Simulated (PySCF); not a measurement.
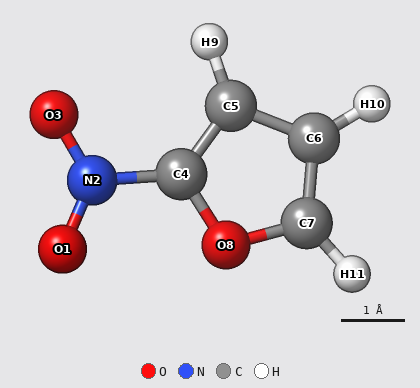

The input geometry (ball-and-stick view, seen on its broad side; atoms are numbered from 1 in the order of the input).

## C4H3NO3: NMR shielding calculation

The run: NMR shielding calculation of C4H3NO3. Method and program: GIAO PBE/pcSseg-1 NMR shielding, non-relativistic, gas phase (PySCF 2.14.0).

The geometry comes from this level: PBE0-D3(BJ)/def2-SVP. Figures and captions count atoms from 1; the log counts them from 0 in places.

Input
```
{"job": {"kind": "nmr", "xc": "PBE", "basis": "pcSseg-1", "pop": false}, "charge": 0, "multiplicity": 1}
O      2.546459    -0.979151    -0.753408
N      2.025899    -0.058848    -0.166875
O      2.592253     0.876536     0.360045
C      0.597749    -0.051253    -0.072437
C     -0.242734     0.836825     0.535349
C     -1.547224     0.319842     0.300168
C     -1.372827    -0.827156    -0.425856
O     -0.068905    -1.054408    -0.652945
H      0.058317     1.731441     1.072845
H     -2.494823     0.742077     0.626775
H     -2.062917    -1.559307    -0.837009
```

The first line tells a small driver script what to run in PySCF; the rest is the geometry in Å.

Launch command:
```bash
OMP_NUM_THREADS=1 python <driver script> task.json out
```

Output
```
coarse grid: 10528 points
cycle   1  E = -433.6340626330  dE =  1.883e+00  |g| = 1.288e+00  |ddm| = 3.451e+00
cycle   2  E = -432.3315752154  dE =  1.302e+00  |g| = 3.050e+00  |ddm| = 3.082e+00
cycle   3  E = -433.9113808738  dE = -1.580e+00  |g| = 2.721e-01  |ddm| = 2.419e+00
cycle   4  E = -433.9126201483  dE = -1.239e-03  |g| = 2.620e-01  |ddm| = 4.423e-01
cycle   5  E = -433.9263163889  dE = -1.370e-02  |g| = 1.151e-01  |ddm| = 2.512e-01
cycle   6  E = -433.9284812079  dE = -2.165e-03  |g| = 5.802e-02  |ddm| = 1.064e-01
cycle   7  E = -433.9291330576  dE = -6.518e-04  |g| = 1.391e-02  |ddm| = 4.557e-02
cycle   8  E = -433.9291730161  dE = -3.996e-05  |g| = 4.332e-03  |ddm| = 1.449e-02
cycle   9  E = -433.9291773442  dE = -4.328e-06  |g| = 1.411e-03  |ddm| = 4.992e-03
final grid: 105568 points
cycle  10  E = -434.0332001081  dE =  4.027e-05  |g| = 2.530e-02  |ddm| = 3.596e-02
cycle  11  E = -434.0326283092  dE =  5.718e-04  |g| = 6.038e-02  |ddm| = 5.783e-02
cycle  12  E = -434.0333113995  dE = -6.831e-04  |g| = 4.298e-03  |ddm| = 4.344e-02
cycle  13  E = -434.0333151330  dE = -3.734e-06  |g| = 2.106e-03  |ddm| = 4.474e-03
cycle  14  E = -434.0333157646  dE = -6.316e-07  |g| = 1.149e-03  |ddm| = 1.911e-03
cycle  15  E = -434.0333160122  dE = -2.476e-07  |g| = 3.554e-04  |ddm| = 9.649e-04
cycle  16  E = -434.0333160384  dE = -2.612e-08  |g| = 6.930e-05  |ddm| = 2.734e-04
cycle  17  E = -434.0333160393  dE = -9.190e-10  |g| = 1.954e-05  |ddm| = 6.320e-05
```

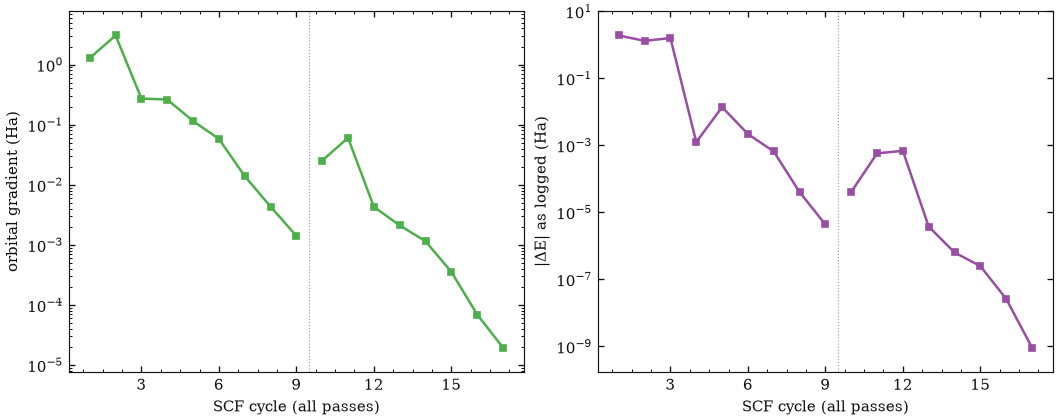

Convergence of the self-consistent field: orbital gradient and size of the energy change against the SCF cycle. The dotted line marks the change from a coarse to the final integration grid. The first 9 cycles use a coarse grid, the final grid takes over at cycle 10, and the field converges after 17 cycles in all.

```
converged SCF energy = -434.0333160393

GIAO shielding tensors (ppm)
atom      isotropic    diamagn.    paramagn.     s11        s22        s33       span
  0 O     -269.931     397.439    -667.370   -606.275   -384.024    180.507    786.782
  1 N      -89.208     310.160    -399.367   -222.464    -81.613     36.454    258.918
  2 O     -254.657     396.568    -651.225   -544.455   -373.937    154.421    698.876
  3 C       23.414     252.833    -229.419    -28.226     31.562     66.907     95.134
  4 C       66.096     252.707    -186.611      1.026     35.616    161.646    160.620
  5 C       62.975     254.313    -191.338    -16.521     53.143    152.303    168.824
  6 C       35.767     251.225    -215.458    -41.107     48.108    100.300    141.407
  7 O       24.932     396.384    -371.452   -128.624    -28.227    231.646    360.270
  8 H       24.010      30.644      -6.634     21.611     25.020     25.400      3.788
  9 H       24.585      30.093      -5.509     22.725     25.391     25.638      2.913
 10 H       23.956      29.089      -5.133     20.860     25.177     25.830      4.971
```

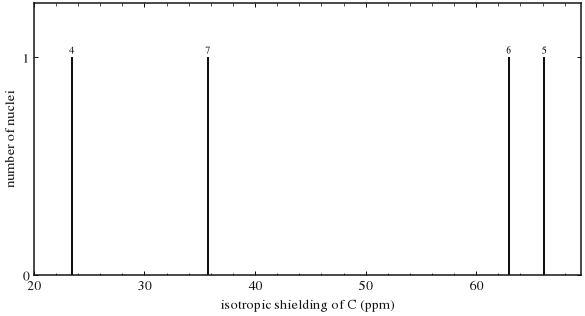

Isotropic shieldings of the carbon nuclei in this fixed geometry, labelled by atom number; shielding grows to the right, so chemical shift grows to the left. The least shielded is C4 (23.4 ppm), the most shielded C5 (66.1 ppm).

Key numbers

```tsv
quantity	value
outcome	converged
total energy	−434.033316 hartree
HOMO	−6.79 eV
LUMO	−3.31 eV
dipole moment	4.77 D
isotropic shielding, O	−269.9 to 24.9 ppm
isotropic shielding, N	−89.2 ppm
isotropic shielding, C	23.4 to 66.1 ppm
isotropic shielding, H	24.0 to 24.6 ppm
hardware	1 CPU thread, shared host
wall time	31 s
peak memory	0.78 GiB
```

Hardware used: one thread of AMD EPYC 7R43. The machine was shared with other jobs.
